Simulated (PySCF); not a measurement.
C2H10O3Si2

The calculation's input:

```
{"job": {"kind": "nmr", "xc": "PBE0", "basis": "pcSseg-1"}, "charge": 0, "multiplicity": 1}
C     -3.379683     0.735935     0.637512
O     -2.105168     0.160681     0.682132
Si    -0.845791     0.456421    -0.345455
O      0.563131     0.023336     0.415075
C      1.078959    -1.270300     0.553315
O      2.448516    -1.252947     0.383415
Si     3.228369    -0.102789    -0.555299
H     -3.875453     0.578973     1.607383
H     -3.340464     1.824808     0.448461
H     -4.010674     0.275628    -0.144123
H     -0.748605     1.911868    -0.640264
H     -0.981649    -0.363099    -1.587627
H      0.610384    -1.949474    -0.190878
H      0.857654    -1.648077     1.566494
H      2.590860     0.018100    -1.904056
H      4.613151    -0.627499    -0.705930
H      3.277346     1.240794     0.088132
```

Launched as:

```sh
OMP_NUM_THREADS=1 python probes_run.py task.json out
```

Geometry: PBE0-D3(BJ)/def2-SVP.

Theory: PBE0/pcSseg-1, SCF density, gas phase, non-relativistic in PySCF.

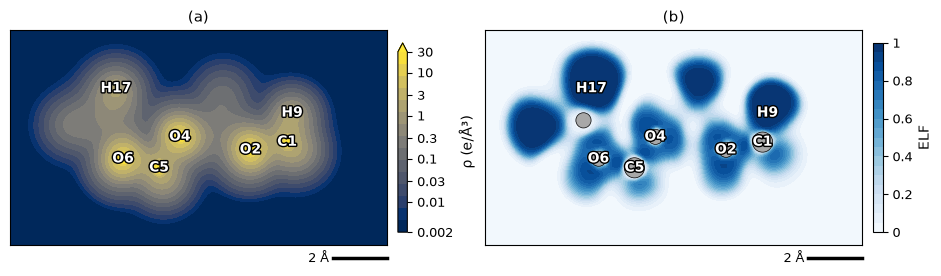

Figure 1. (a) electron density; (b) electron localisation function on the plane of atoms O4, C5 and O6. Grey discs cover the atomic cores in the ELF map.

**Describe what can be read from this map.**

The section cuts through C, O and H sites. C–O (1.38 Å): ρ is about 2.2 e/Å³ halfway, with its minimum of 1.9 e/Å³ about 0.5 Å from C; the ELF peaks at about 0.90 between the atoms, as expected for a shared but strongly polarised pair. C–H (1.11 Å): ρ is about 2 e/Å³ halfway; the ELF climbs to about 1 towards the hydrogen, as it does in any bond to H (an ordinary covalent bond to hydrogen). The ELF also peaks beside O6, O2 and O4, away from the bonds: lone-pair regions.

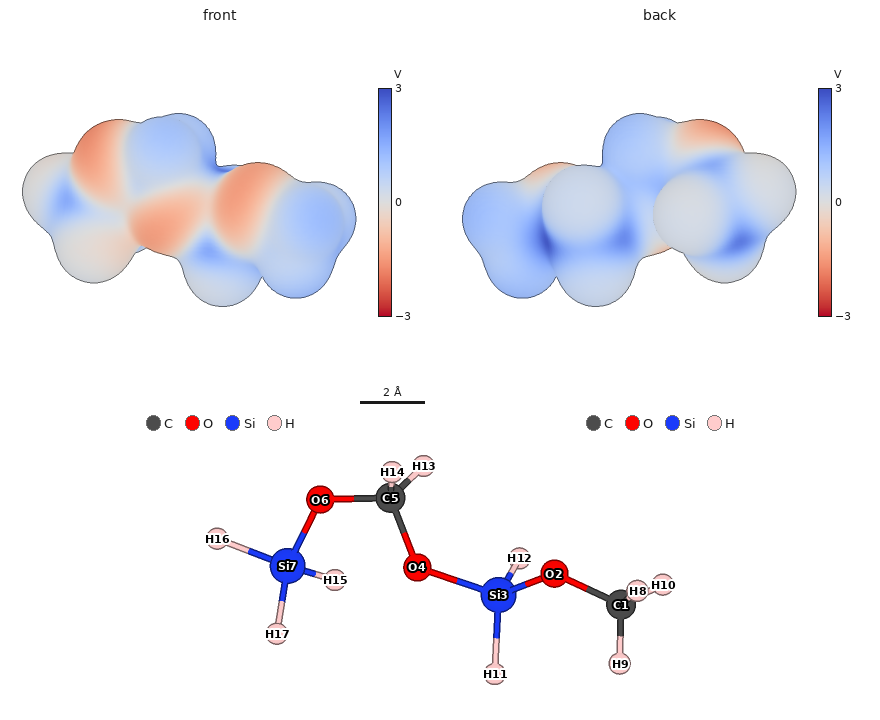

Figure 2. The electrostatic potential painted on the density surface at 0.004 e/bohr³, seen from the front and from behind; the colour scale runs from red (negative) to blue (positive). The bare structure is drawn below in the same view.

**Describe the electrostatic potential map.**

The most negative region (about −1.6 V) lies over O6, the most positive (about +2.5 V) over Si3. O6 is a likely acceptor of a hydrogen bond.

Run time: the PBE0/pcSseg-1 NMR shielding run behind this (17 atoms in its input) took 57 s (wall time) on one thread of Arm Neoverse N1, with a peak memory of 1 GiB. The host was shared with other jobs.
